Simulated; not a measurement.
# ZnCdTeSe (zincblende [001] superlattice) (Pmm2): band gap by G0W0 on LDA

Wanted: the gap of ZnCdTeSe (zincblende [001] superlattice) (Pmm2) with a many-body correction, and the time that it takes.

Calculated with an electronic-structure code; LDA, then G0W0 on it, plane waves, PAW.

The structure was built from a prototype and need not be the compound's stable phase.

### Step 1. The starting structure

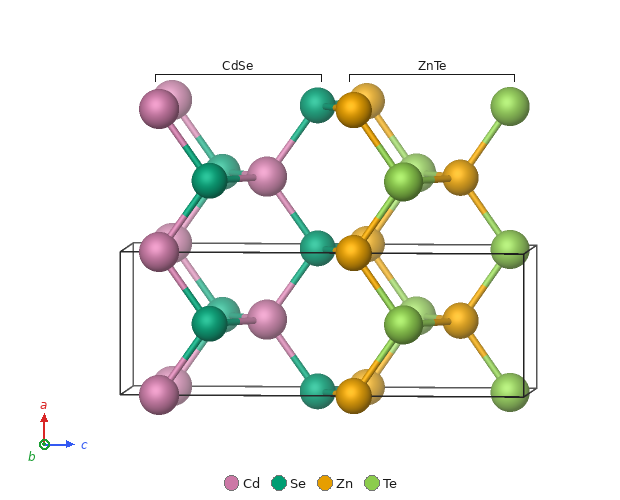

The cell as given, from the side, with the c axis across the page (cadmium pink, selenium teal, zinc orange, tellurium green). 2×1×1 cells are drawn. Some periodic images of atoms are drawn too.

The structure was relaxed with LDA. The runs that relaxed it are not among those shown. Spin-orbit coupling is left out unless a step names it. The default PAW set here is soft_2. Its files were made with PBE.

### Step 2. Bands along the symmetry lines

Levels along a band path and on the mesh show where this functional puts the band edges.

This step: DFT, LDA, plane waves, PAW.

input.yaml reads:

```yaml
crystal:
  lattice:
    - [4.250159018, 0.0, 0.0]
    - [0.0, 4.2271697514, 0.0]
    - [0.0, 0.0, 12.0148071608]
  atoms:
    - { symbol: Cd, position: [0.0, 0.0, 0.0708994196] }
    - { symbol: Se, position: [0.5, 0.0, 0.1960476262] }
    - { symbol: Cd, position: [0.5, 0.5, 0.3223792204] }
    - { symbol: Se, position: [0.0, 0.5, 0.448036058] }
    - { symbol: Zn, position: [0.0, 0.0, 0.5535751463] }
    - { symbol: Te, position: [0.5, 0.0, 0.677016734] }
    - { symbol: Zn, position: [0.5, 0.5, 0.8020307332] }
    - { symbol: Te, position: [0.0, 0.5, 0.9250645807] }
kpoints:
  mp_grid: { grid: [6, 6, 2] }
  band_path:
    path:
      - [[0.0, 0.0, 0.0], [0.5, 0.0, 0.0], [0.5, 0.5, 0.0], [0.0, 0.5, 0.0], [0.0, 0.0, 0.0], [0.0, 0.0, 0.5], [0.5, 0.0, 0.5], [0.5, 0.5, 0.5], [0.0, 0.5, 0.5], [0.0, 0.0, 0.5]]
      - [[0.5, 0.0, 0.0], [0.5, 0.0, 0.5]]
      - [[0.0, 0.5, 0.0], [0.0, 0.5, 0.5]]
      - [[0.5, 0.5, 0.0], [0.5, 0.5, 0.5]]
    npoints: 10
hamiltonian:
  xc: lda
scf:
  occupations: { method: fermi_dirac, width: 0.02 }
  n_extra_bands: 6
output:
  eigenvalues: true
  write_density: true
  write_potential: true
  elf: true
  volumetric_format: npy
```

Run with:

```
dft run input.yaml --threads 3 --pin off --max-ram 92160MiB --backend cuda --events-out ev --progress --plain --runs-dir out --devices 1 --max-vram 13GiB
```

Numbers of over 12 decimals in the logs are rounded to 6 here.

The log of the run:

```text
scf.n_extra_bands = 6 over 64 filled bands (N_el = 128.0): the run solves 70 bands
GPUs: using 1 of 1 available (devices: 1).
Engine: dft, x86_64-unknown-linux-gnu
Pseudopotentials: kind: paw
Pseudopotential: Cd, paw, valence charge 20, recommended cutoff 420 eV (normal), Cd.paw
Pseudopotential: Se, paw, valence charge 16, recommended cutoff 420 eV (normal), Se.paw
Pseudopotential: Zn, paw, valence charge 12, recommended cutoff 420 eV (normal), Zn.paw
Pseudopotential: Te, paw, valence charge 16, recommended cutoff 420 eV (normal), Te.paw
Functional definition: SPW92
  exchange = slater_x
  correlation = pw_c
device memory: the entry about to start is reckoned to put 5.5 GiB on a device that reports 56.9 GiB free (of which the cap on the GPU budget leaves the run 13.0 GiB)
GPU FFT provider: cuFFT
GPU libraries: cuBLAS 13.8.2, cuFFT 12.4.0, cuSOLVER 12.3.4
Crystal: 8 atoms, lattice volume = 215.860 Å³
Basis set: ecut = 420 eV, 4201 PW (Γ)
Bands: 70, of which v1, the nominal top of the filled ones, is band 64 counted from 1 (63 counted from 0)
Symmetry: 4 space group operations
Space group: Pmm2 (ITA 25), of the structure as read, at distance tolerance 6.0e-5 Å
k-points: 32 of 72
Non-local potential: Cd, projectors of the file, l = 0: 3, l = 1: 2, l = 2: 2, l = 3: 1
Non-local potential: Se, projectors of the file, l = 0: 2, l = 1: 2, l = 2: 3, l = 3: 1
Non-local potential: Zn, projectors of the file, l = 0: 2, l = 1: 2, l = 2: 3, l = 3: 1
Non-local potential: Te, projectors of the file, l = 0: 2, l = 1: 2, l = 2: 2, l = 3: 2
PAW form: soft (Blöchl's): semilocal exchange-correlation on the pseudo side does not see the compensation charge
PAW frozen core: Cd, regenerated for the run's functional, and the local potential with it (the file was generated under x = pbe(κ = 0.804, μ = 0.219515), c = pbe(β = 0.066725))
PAW frozen core: Se, regenerated for the run's functional, and the local potential with it (the file was generated under x = pbe(κ = 0.804, μ = 0.219515), c = pbe(β = 0.066725))
PAW frozen core: Zn, regenerated for the run's functional, and the local potential with it (the file was generated under x = pbe(κ = 0.804, μ = 0.219515), c = pbe(β = 0.066725))
PAW frozen core: Te, regenerated for the run's functional, and the local potential with it (the file was generated under x = pbe(κ = 0.804, μ = 0.219515), c = pbe(β = 0.066725))
PAW one-centre angular grid: Cd, 590 points (default); XC on 64 Gauss nodes
PAW one-centre angular grid: Se, 590 points (default); XC on 64 Gauss nodes
PAW one-centre angular grid: Zn, 590 points (default); XC on 64 Gauss nodes
PAW one-centre angular grid: Te, 590 points (default); XC on 64 Gauss nodes
Initial density: superposition of atomic densities (neutral atoms: chi_scale 0, normalization atom), corrected by the library's trained network
Initial wavefunctions: pseudopotential atomic-orbital guess
GPU buffer pool allocated for 72900 grid points (all kernels)
GPU transforms: local potential and band sums: pruned to the plane-wave sphere, on 30×30×81
Functional: x = slater, c = lda
SCF iter   1: F=—  HF=-47152.943552 eV  |F-HF|=—  |Δ(HF+E_count)|=         —  Δρ=6.07e-3  dr2=5.48e-2  ethr=1.77e-3  ⟨swp⟩=6.3  Hψ=8379  notcnv=0
preconditioner: auto → Resta (q_TF=auto, 2.501 Å⁻¹)  ε∞=5.8  [insulator: Δε(μ)=0.516 eV  Ē_g=9.762 eV  σ=0.020 eV  W_gap=1.00  n_scr=56 (ndim 8)  ℏωp=21.4 eV  f_vac=0.141  D(μ)=0.00/eV (n_scr^D=0)  ε∞_Penn≈5.8]
SCF iter   2: F=—  HF=-47152.927363 eV  |F-HF|=—  |Δ(HF+E_count)|=   1.62e-2  Δρ=2.61e-3  dr2=1.06e-2  ethr=4.28e-5  ⟨swp⟩=2.0  Hψ=3965  notcnv=0  defer=54
SCF iter   3: F=—  HF=-47152.926691 eV  |F-HF|=—  |Δ(HF+E_count)|=   6.72e-4  Δρ=1.12e-3  dr2=1.79e-3  ethr=8.31e-6  ⟨swp⟩=2.0  Hψ=3028  notcnv=0  defer=54
SCF iter   4: F=—  HF=-47152.927364 eV  |F-HF|=—  |Δ(HF+E_count)|=   6.73e-4  Δρ=5.16e-4  dr2=4.51e-4  ethr=1.40e-6  ⟨swp⟩=2.0  Hψ=2959  notcnv=0  defer=54
SCF iter   5: F=—  HF=-47152.927283 eV  |F-HF|=—  |Δ(HF+E_count)|=   8.04e-5  Δρ=1.37e-4  dr2=5.21e-5  ethr=3.52e-7  ⟨swp⟩=2.0  Hψ=2903  notcnv=0  defer=54
SCF iter   6: F=—  HF=-47152.927718 eV  |F-HF|=—  |Δ(HF+E_count)|=   4.34e-4  Δρ=4.85e-5  dr2=6.95e-6  ethr=4.07e-8  ⟨swp⟩=2.9  Hψ=3893  notcnv=0  defer=54
SCF iter   7: F=—  HF=-47152.927720 eV  |F-HF|=—  |Δ(HF+E_count)|=   2.58e-6  Δρ=1.81e-5  dr2=8.93e-7  ethr=5.43e-9  ⟨swp⟩=2.0  Hψ=3976  notcnv=0  defer=54
SCF iter   8: F=—  HF=-47152.927720 eV  |F-HF|=—  |Δ(HF+E_count)|=   1.17e-8  Δρ=1.25e-5  dr2=2.41e-7  ethr=6.98e-10  ⟨swp⟩=2.0  Hψ=3978  notcnv=0  defer=54
SCF iter   9: F=-47152.927720 eV  HF=-47152.927720 eV  |F-HF|=3.37e-8  |Δ(HF+E_count)|=   4.02e-8  Δρ=4.40e-6  dr2=3.69e-8  ethr=7.81e-11  ⟨swp⟩=7.4  Hψ=6268  notcnv=0
SCF 1 converged in 9 iterations: F = -47152.927720 eV  dr2 = 3.69e-8
  greatest PAW one-centre occupation: 1.000 electrons in one spin orbital (limit 2), on the Cd atom at site 0 (counted from 0), in its partial waves of l = 0
device memory: the entry about to start is reckoned to put 4.8 GiB on a device that reports 56.0 GiB free (of which the cap on the GPU budget leaves the run 13.0 GiB)
NSCF: frozen V_eff on 124 k-points
SCF converged after 9 iterations
Free energy (F): -47152.927720 eV
Harris-Foulkes:  -47152.927720 eV  (|F-HF|=3.37e-8)
Internal energy: -47152.927720 eV  (E = F + TS)
E sigma→0 (E₀):  -47152.927720 eV
Entropy (-TS):   -0.000000 eV (-0.000 meV/atom)
Fermi energy:    8.031218 eV
--- Per-component energies (eV) ---
  E_band       = -2307.311432
  E_kinetic    = 1878.997959
  E_local      = -19734.459703  (includes V_loc(G=0)·N_el)
  E_nonlocal   = -473.257833
  E_hartree    = 9598.246120
  E_xc         = -1078.278464
  E_vxc        = -958.321655  (∫ρ·V_xc dr)
  E_paw        = -24081.285623  (= ΣΔE_a)
  E_vpaw       = -2216.766974  (= ΣTr[D̂ρ^β])
  E_aug_tail   = -0.002188  (compensation charges beyond the density's cutoff)
  E_ewald      = -13273.327456
  E_core_change = 10.439467  (= ΣΔE_core)
  E_smearing   = -0.000000  (= −TS)
  E_closure    = -0.000000  (closes the sum)
  Σ components = -47152.927720   (vs F -47152.927720, Δ=0.00e0)
--- Band table (eV; the first three rows and the last of 32) ---
  k-point 0: bands = [... 60 lower, 6.3855, 7.5058, 7.6239, 7.7651, 8.2954, 9.9441, 10.1738, 10.8585, ... 2 higher]
  k-point 1: bands = [... 60 lower, 6.8356, 6.9168, 7.3621, 7.5912, 9.5440, 9.6395, 10.1675, 10.4415, ... 2 higher]
  k-point 2: bands = [... 60 lower, 6.4067, 6.4976, 7.1747, 7.5374, 9.4105, 10.2826, 10.6926, 10.7141, ... 2 higher]
  k-point 31: bands = [... 60 lower, 5.2245, 5.2358, 5.2370, 5.3512, 10.8090, 10.8221, 10.8338, 11.0109, ... 2 higher]
```

The job ended after 8.4 s (1 × NVIDIA H100 80GB HBM3 (shared by 6 runs) with 3 threads of AMD EPYC 7R13 (Zen 3), shared host; peak memory 1.2 GiB; 11 s of CPU time).

In the SCF lines HF is the Harris–Foulkes energy and dr2 the Hartree energy of the density residual, in eV; the loop may stop once dr2 is under the threshold and the program's other checks hold. Hψ counts applications of the Hamiltonian.

This step gave:

```yaml
filled_bands: 64
gap: 0.5303 eV
valence_top_at: Γ
conduction_bottom_at: Γ
least_direct_gap: 0.5303 eV
```

Over mesh and path the gap is 0.530 eV, direct, at k = Γ.

The electronic bands at the labelled points (eV, zero at the top of the highest nominally filled band):

| point | band 61 | band 62 | band 63 | band 64 | band 65 | band 66 | band 67 | band 68 |
| --- | --- | --- | --- | --- | --- | --- | --- | --- |
| Γ | -1.38 | -0.26 | -0.14 | 0.00 | 0.53 | 2.18 | 2.41 | 3.09 |
| X | -1.10 | -1.07 | -0.90 | -0.41 | 1.60 | 1.78 | 3.30 | 3.39 |
| S | -2.36 | -2.36 | -2.35 | -2.29 | 2.31 | 2.32 | 2.62 | 2.69 |
| Y | -1.08 | -1.06 | -0.95 | -0.90 | 1.71 | 1.74 | 3.27 | 3.28 |
| Γ | -1.38 | -0.26 | -0.14 | 0.00 | 0.53 | 2.18 | 2.41 | 3.09 |
| Z | -0.93 | -0.85 | -0.40 | -0.17 | 1.78 | 1.87 | 2.40 | 2.68 |
| U | -1.72 | -1.26 | -0.90 | -0.41 | 2.07 | 2.45 | 2.70 | 2.97 |
| R | -2.54 | -2.53 | -2.53 | -2.41 | 3.04 | 3.06 | 3.07 | 3.25 |
| T | -1.35 | -1.30 | -0.95 | -0.90 | 2.32 | 2.41 | 2.71 | 2.76 |
| Z | -0.93 | -0.85 | -0.40 | -0.17 | 1.78 | 1.87 | 2.40 | 2.68 |
| jump to X | -1.10 | -1.07 | -0.90 | -0.41 | 1.60 | 1.78 | 3.30 | 3.39 |
| U | -1.72 | -1.26 | -0.90 | -0.41 | 2.07 | 2.45 | 2.70 | 2.97 |
| jump to Y | -1.08 | -1.06 | -0.95 | -0.90 | 1.71 | 1.74 | 3.27 | 3.28 |
| T | -1.35 | -1.30 | -0.95 | -0.90 | 2.32 | 2.41 | 2.71 | 2.76 |
| jump to S | -2.36 | -2.36 | -2.35 | -2.29 | 2.31 | 2.32 | 2.62 | 2.69 |
| R | -2.54 | -2.53 | -2.53 | -2.41 | 3.04 | 3.06 | 3.07 | 3.25 |

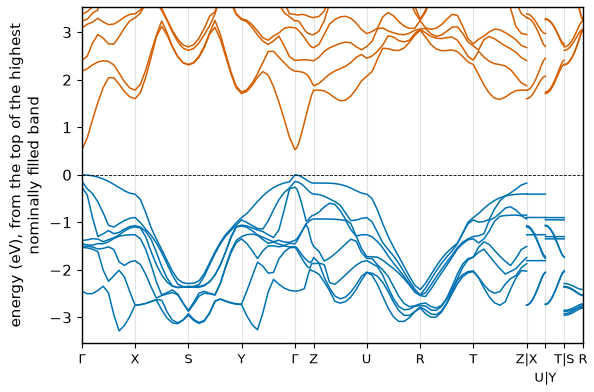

Electronic bands along the path; lines of filled and empty bands in two colours.

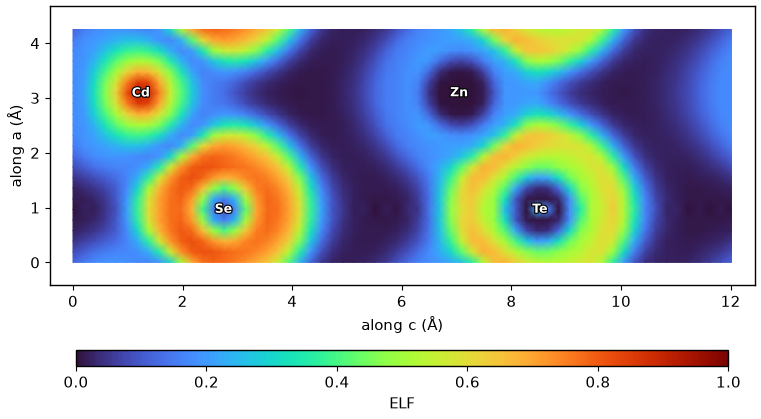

ELF in the ca plane at fractional y = 0.000, with atoms of Cd and Se and Zn and Te within 0.2 Å of it. It is the smooth field of the valence electrons, not physical close to the nuclei. The map starts off the cell's origin, so that atoms lie inside it.

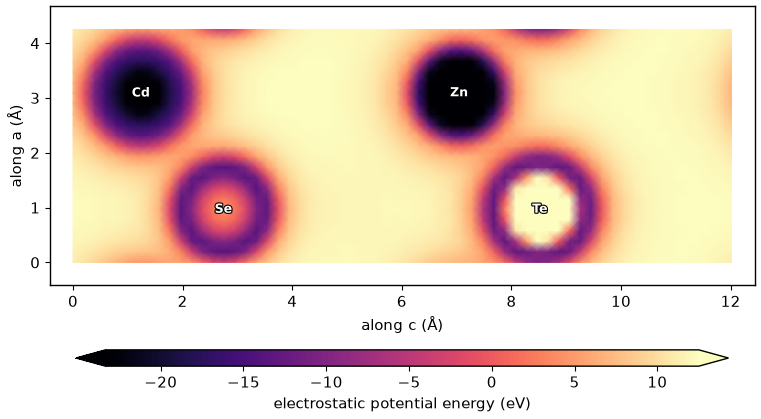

Electrostatic potential energy in the ca plane at fractional y = 0.000, with atoms of Cd and Se and Zn and Te within 0.2 Å of it. With pseudopotentials it is smooth inside the atoms' cores, unlike the true potential. The map starts off the cell's origin, so that atoms lie inside it.

### Step 3. G0W0 on the 4×4×2 mesh

G0W0 replaces the xc potential by a self-energy built once from the orbitals of the start. Levels are corrected in the window of bands that the input names, at points of the mesh.

This step: G0W0 on LDA, plane waves, PAW.

input.yaml, the sections that differ from step 2:

```yaml
kpoints:
  mp_grid: { grid: [4, 4, 2] }
scf:
  occupations: { method: fixed }
gw:
  n_empty_bands: 644
  ecut_chi: 120.0
  qp_bands: [v2, c2]
  qp_kpoints: band_edges
  screening: { model: contour_deformation }
# crystal, hamiltonian: as in step 2
# output: removed
```

The log of the run:

```text
GPUs: using 1 of 1 available (devices: 1).
[...]
GPU FFT provider: cuFFT
GPU libraries: cuBLAS 13.8.2, cuFFT 12.4.0, cuSOLVER 12.3.4
Crystal: 8 atoms, lattice volume = 215.860 Å³
Basis set: ecut = 420 eV, 4201 PW (Γ)
Bands: 77, of which v1, the nominal top of the filled ones, is band 64 counted from 1 (63 counted from 0)
Symmetry: 4 space group operations
[...]
k-points: 18 of 32
[...]
GPU buffer pool allocated for 72900 grid points (all kernels)
[...]
SCF iter   1: F=—  HF=-47152.843786 eV  |F-HF|=—  |Δ(HF+E_count)|=         —  Δρ=5.93e-3  dr2=5.00e-2  ethr=1.77e-3  ⟨swp⟩=5.0  Hψ=4284  notcnv=0  defer=190
[...]
SCF iter   9: F=-47152.827515 eV  HF=-47152.827515 eV  |F-HF|=5.37e-9  |Δ(HF+E_count)|=   5.47e-8  Δρ=2.58e-6  dr2=1.60e-8  ethr=7.81e-11  ⟨swp⟩=3.0  Hψ=2772  notcnv=0
SCF 1 converged in 9 iterations: F = -47152.827515 eV  dr2 = 1.60e-8
[...]
NSCF: frozen V_eff on 18 k-points
the band table was solved once the SCF had ended and its energy, with any forces and stress, was formed, with the checks that follow a solve (5322 applications of the Hamiltonian). They found nothing against the state; the energy, forces and stress were not computed again (output.eigenvalues in the input reference)
[...]
G₀W₀ screening: q 1/18
[... further progress lines ...]
SCF converged after 9 iterations
Free energy (F): -47152.827515 eV
[...]
Internal energy: -47152.827515 eV  (E = F + TS)
E sigma→0 (E₀):  -47152.827515 eV
Fermi energy:    7.777914 eV
[...]
--- Band table (eV; the first three rows and the last of 18) ---
  k-point 0: bands = [... 60 lower, 6.3964, 7.5127, 7.6358, 7.7779, 8.2984, 9.9450, 10.1783, 10.8608, ... 9 higher]
  k-point 1: bands = [... 60 lower, 6.8442, 6.9250, 7.3744, 7.6042, 9.5479, 9.6426, 10.1713, 10.4447, ... 9 higher]
  k-point 2: bands = [... 60 lower, 6.4098, 6.5158, 6.8017, 7.4310, 9.8679, 10.3652, 10.5105, 10.6020, ... 9 higher]
  k-point 17: bands = [... 60 lower, 5.2327, 5.2435, 5.2463, 5.3591, 10.8107, 10.8268, 10.8373, 11.0113, ... 9 higher]
--- G₀W₀: contour deformation, 8 samples at zero and on the imaginary axis and 2 off it, 32 q-points, 644 empty bands' worth ---
  eigenvalues of the whole cell's RPA ε∞ on this k-mesh (on a slab, of 1 + 4πα/V) = 17.0121, 23.8084, 33.8845; static W/v taken at q = 0 is 0.036946
  gw.qp_kpoints: band_edges: 10 of 18 stored k-points solved, in 1 pass; an edge of the gap read off the rows below is read off those points alone
    valence top: of the k-points left out ik 5 came nearest to being solved in a further pass, in band 64 (counted from 1, as in the quasiparticle table): it holds the edge there only if its correction is more favourable than any solved in that band by at least 0.900 eV; those differ by 0.078 eV
    conduction bottom: of the k-points left out ik 5 came nearest to being solved in a further pass, in band 65 (counted from 1, as in the quasiparticle table): it holds the edge there only if its correction is more favourable than any solved in that band by at least 1.535 eV; those differ by 0.255 eV
    ik  band        ε_KS         Σx   Σc(E_QP)       V_xc       Z   E_QP_lin       E_QP  E_QP is
     0    63      7.6358   -19.6296     1.6597   -17.6108  0.7322     7.2632     7.2766  root
     0    64      7.7779   -19.0706     1.5538   -17.1724  0.7332     7.4217     7.4336  root
     0    65      8.2984    -9.8063    -3.7970   -14.0885  0.7542     8.8214     8.7836  root
     0    66      9.9450    -7.2041    -3.8113   -11.2841  0.7525    10.2203    10.2138  root
     1    63      7.3744   -18.8941     1.6693   -16.8424  0.7312     6.9759     6.9920  root
     1    64      7.6042   -18.3593     1.5332   -16.4744  0.7325     7.2398     7.2525  root
     1    65      9.5479   -10.5594    -3.4684   -14.3540  0.7456     9.8844     9.8741  root
     1    66      9.6426    -9.5127    -3.8408   -13.7618  0.7448    10.0708    10.0510  root
     2    63      6.8017   -18.1029     1.6486   -16.0837  0.7283     6.4162     6.4311  root
     2    64      7.4310   -19.2319     1.6965   -17.1618  0.7310     7.0423     7.0573  root
     2    65      9.8679    -9.8117    -3.9177   -14.1580  0.7442    10.3196    10.2965  root
     2    66     10.3652    -9.3605    -4.1123   -13.9187  0.7426    10.8377    10.8109  root
     3    63      7.2289   -18.8842     1.6384   -16.8814  0.7307     6.8506     6.8646  root
     3    64      7.2939   -18.7612     1.6888   -16.6843  0.7307     6.8889     6.9057  root
     3    65      9.3546    -8.9963    -3.9041   -13.3333  0.7503     9.8112     9.7875  root
     3    66     10.0869    -9.1517    -4.1988   -13.8438  0.7468    10.6221    10.5801  root
     4    63      6.8303   -18.1151     1.7910   -15.9090  0.7273     6.3943     6.4151  root
     4    64      6.8787   -17.8810     1.7318   -15.7491  0.7273     6.4601     6.4787  root
     4    65      9.4784    -8.8858    -3.9855   -13.3211  0.7516     9.9555     9.9282  root
     4    66      9.5089    -8.8668    -4.0100   -13.3344  0.7516     9.9957     9.9665  root
     6    63      6.7098   -18.2118     1.7305   -16.1035  0.7261     6.3162     6.3319  root
     6    64      7.6400   -18.5812     1.5577   -16.6720  0.7324     7.2758     7.2885  root
     6    65      9.8099    -9.5268    -3.9521   -13.9127  0.7428    10.2679    10.2438  root
     6    66     10.1535    -9.0752    -4.0051   -13.4955  0.7444    10.5898    10.5688  root
     7    63      7.1323   -18.7669     1.6333   -16.7732  0.7304     6.7585     6.7720  root
     7    64      7.5757   -18.2471     1.5425   -16.3508  0.7322     7.2091     7.2220  root
     7    65      9.3263    -8.8003    -3.8900   -13.1197  0.7494     9.7788     9.7558  root
     7    66     10.0015    -9.1553    -4.1659   -13.8015  0.7468    10.5181    10.4818  root
    12    63      6.8809   -18.0998     1.7732   -15.9174  0.7274     6.4519     6.4718  root
    12    64      7.3721   -17.5328     1.5578   -15.6166  0.7304     7.0003     7.0137  root
    12    65      9.3687    -8.8114    -3.9872   -13.2511  0.7496     9.8491     9.8211  root
    12    66      9.5489    -8.8049    -4.0051   -13.2639  0.7518    10.0311    10.0028  root
    13    63      6.8798   -18.0945     1.7726   -15.9126  0.7274     6.4507     6.4705  root
    13    64      7.3716   -17.5308     1.5576   -15.6149  0.7303     6.9998     7.0133  root
    13    65      9.8415    -9.1759    -4.0542   -13.6817  0.7424    10.3209    10.2930  root
    13    66     10.2200    -9.1523    -4.0464   -13.6377  0.7453    10.6844    10.6591  root
    16    63      5.4256   -16.9197     2.1936   -14.2884  0.7079     4.9624     4.9879  root
    16    64      5.4844   -16.3885     2.0218   -13.9440  0.7127     5.0390     5.0617  root
    16    65     10.0787    -6.7591    -3.7130   -10.7019  0.7579    10.3128    10.3084  root
    16    66     10.0879    -6.7733    -3.7087   -10.7079  0.7576    10.3180    10.3138  root
```

Wall time 61 s (1 × NVIDIA H100 80GB HBM3 (shared by 6 runs) with 3 threads); peak memory 3.7 GiB.

This step gave:

```yaml
bands_summed: 708
rpa_eps_infinity_on_this_mesh_eigenvalues: 17.01, 23.81, 33.88
plane_waves_in_the_screening_matrix: 649
q_points_in_the_mesh: 32
g0w0_gap_over_the_corrected_points: 1.350 eV
k_of_the_valence_top: 0, 0, 0
k_of_the_conduction_bottom: 0, 0, 0
starting_gap_on_the_mesh: 0.5205 eV
z_at_the_valence_top: 0.7332
z_at_the_conduction_bottom: 0.7542
least_direct_g0w0_gap_over_the_corrected_points: 1.350 eV
```

Over 10 of 18 irreducible mesh points the G0W0 gap is 1.350 eV, direct, at k = Γ. The LDA gap of this run on the mesh is 0.521 eV. The two states that bound the G0W0 gap lie that far apart at the start, so the correction of the gap is 1.350 − 0.521 = +0.829 eV. The start of this run differs from the step before in mesh (6×6×2 and 4×4×2).

Labels follow the order of the start: v1 is the top filled band, c1 the lowest empty one; levels that stay degenerate share a row, the window can cut a multiplet, doubted levels are not marked in this list, bands outside the window were not corrected, and the list may be a part of the corrected levels. Levels before and after the correction, in eV, zero at the valence-band top of each column:

|  | conduction bottom | valence top |
| --- | --- | --- |
| Kohn-Sham | 0.52 | 0.00 |
| G0W0 | 1.35 | 0.00 |

|  | level | occupation | energy (eV) |
| --- | --- | --- | --- |
| Kohn-Sham | Γ v2 | 2 | -0.142 |
| Kohn-Sham | Γ v1 | 2 | 0.000 |
| Kohn-Sham | Γ c1 | 0 | 0.521 |
| Kohn-Sham | Γ c2 | 0 | 2.167 |
| G0W0 | Γ v2 | 2 | -0.157 |
| G0W0 | Γ v1 | 2 | 0.000 |
| G0W0 | Γ c1 | 0 | 1.350 |
| G0W0 | Γ c2 | 0 | 2.780 |

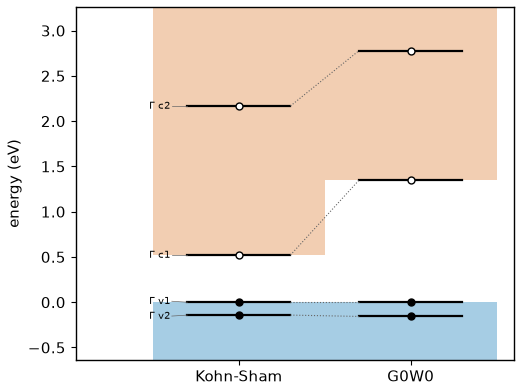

Levels before and after the correction. Shaded: valence and conduction bands. Filled marks are occupied levels, open marks empty ones.

The parts of the quasiparticle energy for the two states that bound the G0W0 gap, in eV on the run's own scale (QP = start + Σx + Σc − Vxc, with Σc at the quasiparticle energy):

| edge | k | band | start | Σx | Σc | Vxc | Z | QP |
| --- | --- | --- | --- | --- | --- | --- | --- | --- |
| valence top | Γ | 64 | 7.778 | −19.071 | 1.554 | −17.172 | 0.733 | 7.434 |
| conduction bottom | Γ | 65 | 8.298 | −9.806 | −3.797 | −14.088 | 0.754 | 8.784 |

[end of part 1 of 2]

[Paths, hosts, dates, memory and timing lines, banners, echoed tables and standing remarks are left out of the program output.]

[Logs are printed without paths, hosts, clocks, repeated set-up lines and the standing remarks that a program may print on its own settings, such as how far it seeks lower states.]

[Runs of the session that timed out or met a known fault of the program may be left out.]

[Cells called generated may have been cut or substituted from an entry of the Crystallography Open Database or the Materials Project.]

[Hosts, paths, dates, database ids (printed as entryN), source tags and the programs' standing remarks are cut or masked in the printed files.]

[Where an RPA ε∞ is given, it is that of the G0W0 mesh and is not shown converged in it. Names of k-points follow the symmetry that the program found, which can be lower than the space group named. Band edges on a path are those of the sampled points; other points can move an edge, and change direct to indirect where valleys lie close.]

[Hybrid gaps are those of their k-mesh and are not shown converged in it.]
